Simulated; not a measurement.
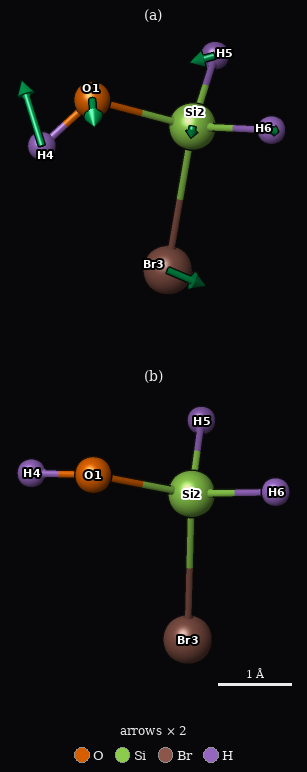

The structure of SiH$_{3}$OBr (coarse preliminary run) before (top) and after (bottom) a relaxation, at one scale. The green arrows give the displacements, magnified 2 times.

A ball-and-stick model, seen at a tilt.

Level of theory: RKS PBE-D4/def2-SVP. Set-up: force threshold 0.03 eV/Å; at most 250 steps.

**What changed between the two?**

The optimiser took 10 steps. The largest move after the best rigid fit is that of H4, 0.50 Å. By element the largest moves are H 0.50 Å, Br 0.31 Å, O 0.30 Å, Si 0.09 Å. Among the contacts that change: O1–Si2 1.612 → 1.670 Å, Si2–Br3 2.198 → 2.249 Å, O1–H4 0.947 → 0.974 Å, Si2–H5 1.479 → 1.502 Å. Bond angles that change, for instance: O1–Si2–Br3 104.9° → 111.9°, Br3–Si2–H5 109.5° → 105.8°, O1–Si2–H6 109.1° → 105.7°. Among other motions, groups turn about O1–Si2 by about 60°.

Cost: the run behind this (6 atoms in its input) needed 8 s of wall time on 4 threads (processor not recorded). The program was a development build.
